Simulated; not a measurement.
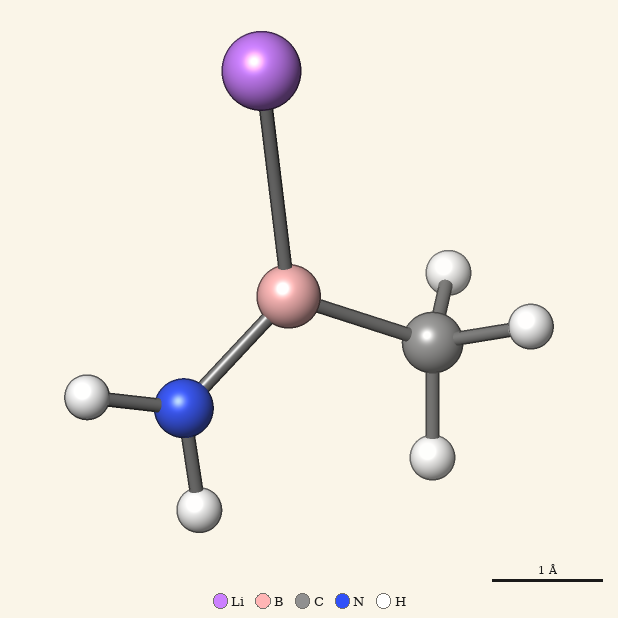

Ball-and-stick drawing of a structure. Every bond is drawn as one stick, whatever its order.

The geometry was computed by an optimisation with PBE0-D4/def2-TZVP. No frequency run is at hand to confirm it as a minimum.

What does the picture show?

The molecule is CH₅BLiN. This geometry has Cs symmetry. Coordination: 1 B trigonal planar; 1 C tetrahedral; 1 N trigonal planar.

More results for the same structure follow; atom numbers are the same in all pictures, views and colours differ.

**Dipole moment**

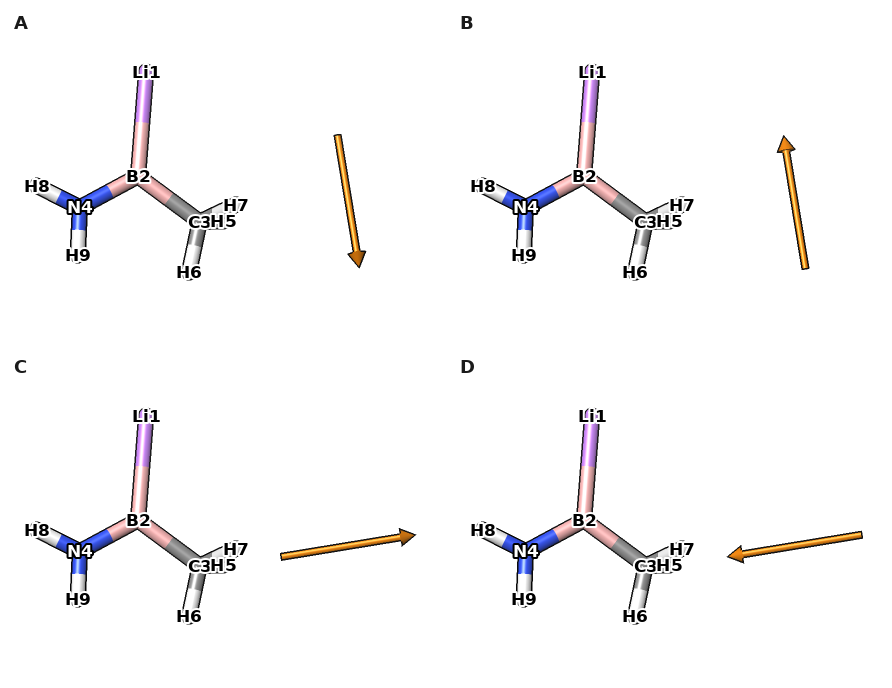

The same molecule four times, each with an arrow. No frequency run is at hand to confirm it as a minimum. Properties computed with RKS PBE0-D4/def2-TZVP.

Question: Which arrow points along the dipole moment, from the negative to the positive end?

Answer: B. The dipole moment is 4.08 D; it points from the side of H6 to the side of Li1 (the outermost atoms at the two ends).

**Electronic properties**

No frequency run is at hand to confirm it as a minimum. Properties computed with RKS PBE0-D4/def2-TZVPP.

Predict the main results.

- HOMO energy (Kohn–Sham orbital): −4.31 eV
- LUMO energy (Kohn–Sham orbital): −1.02 eV
- HOMO–LUMO gap: 3.30 eV
- dispersion correction: −10.3 kJ/mol

**Charges**

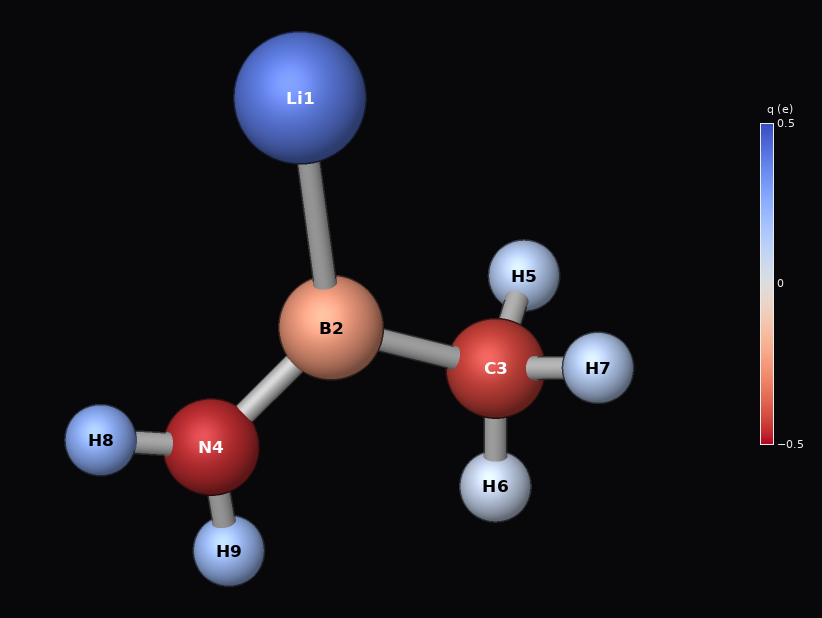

Atoms are coloured by their Mulliken charges. No frequency run is at hand to confirm it as a minimum. Method: RKS PBE0-D4/def2-TZVP.

Give the Mulliken charges atom by atom.

```csv
atom,value (e)
Li1,0.39
B2,−0.24
C3,−0.43
N4,−0.46
H5,0.12
H6,0.07
H7,0.12
H8,0.24
H9,0.19
```

Mulliken values depend strongly on the basis set and can even reverse the polarity of a bond.

Wall-clock times with 9 atoms in the input: PBE0-D4/def2-TZVPP, 4.9 s; PBE0-D4/def2-TZVP, 35 s. They ran on 2 threads of Intel Xeon at 2.5 GHz. Launch command: `dft run in.yaml --threads 2 --pin off --events-out ev --progress --plain --max-ram 4352MiB`. This isn't a like-for-like benchmark. The hosts were shared, and the program was a development build.
